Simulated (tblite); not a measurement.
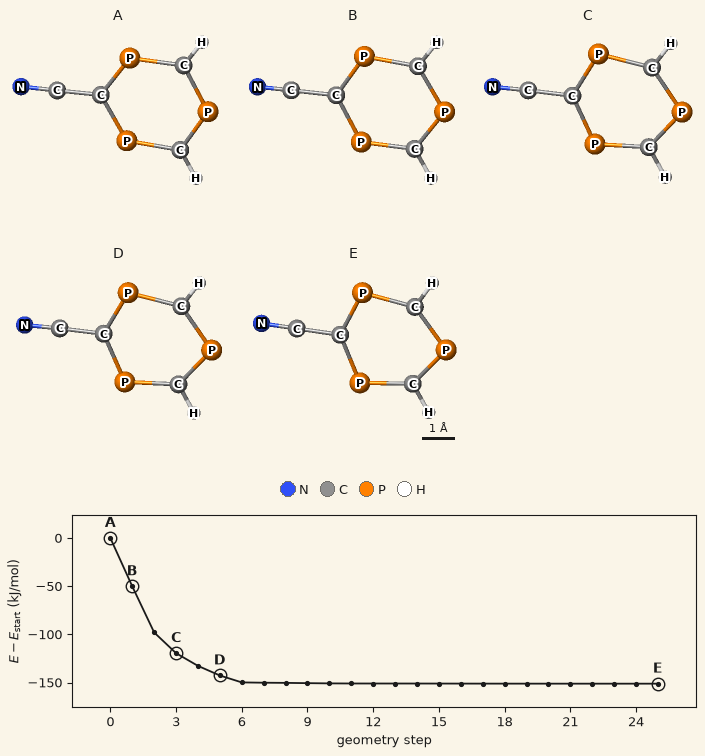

Frames of a relaxation of C4H2NP3, marked on the history of the run. Style: ball-and-stick. Shown at a tilt.

Theory: GFN2-xTB geometry optimisation, gas phase (tblite 0.8.0). 

### What happens along the run?

The largest move after the best rigid fit is that of an H atom, 0.20 Å. Largest moves by element: H 0.20 Å, N 0.19 Å, C 0.18 Å, P 0.17 Å. Near-neighbour distances that change, for instance: C–P 1.722 → 1.754 Å, C–N 1.174 → 1.149 Å, C–P 1.744 → 1.727 Å, C–H 1.074 → 1.088 Å. Bond angles that change, for instance: P–C–P 118.2° → 135.4°, C–P–C 122.1° → 105.0°, P–C–P 117.7° → 134.1°. After 25 geometry steps the energy has fallen by 151.1 kJ/mol. From step 0 to 1: a P atom moves most (0.06 Å), energy −50.1 kJ/mol. From step 1 to 3: P atoms move most (0.09 Å), energy −69.4 kJ/mol. From step 3 to 5: an H atom moves most (0.09 Å), energy −23.2 kJ/mol. From step 5 to 25: the N atom moves most (0.09 Å), energy −8.49 kJ/mol.

| step | E − E(0), kJ/mol |
| --- | --- |
| 0 | 0.00 |
| 1 | -50.12 |
| 2 | -97.98 |
| 3 | -119.49 |
| 4 | -132.65 |
| 5 | -142.64 |
| 6 | -149.81 |
| 7 | -150.13 |
| 8 | -150.29 |
| 9 | -150.59 |
| 10 | -150.83 |
| 11 | -150.94 |
| 12 | -150.96 |
| 13 | -150.97 |
| 14 | -150.98 |
| 15 | -151.01 |
| 16 | -151.05 |
| 17 | -151.07 |
| 18 | -151.09 |
| 19 | -151.10 |
| 20 | -151.11 |
| 21 | -151.12 |
| 22 | -151.12 |
| 23 | -151.12 |
| 24 | -151.12 |
| 25 | -151.12 |

The GFN2-xTB geometry optimisation behind this (10 atoms in its input) took 0.17 s of wall time on one thread of Arm Neoverse V1, with a peak memory of 0.18 GiB. The host was shared, so the time is rough.
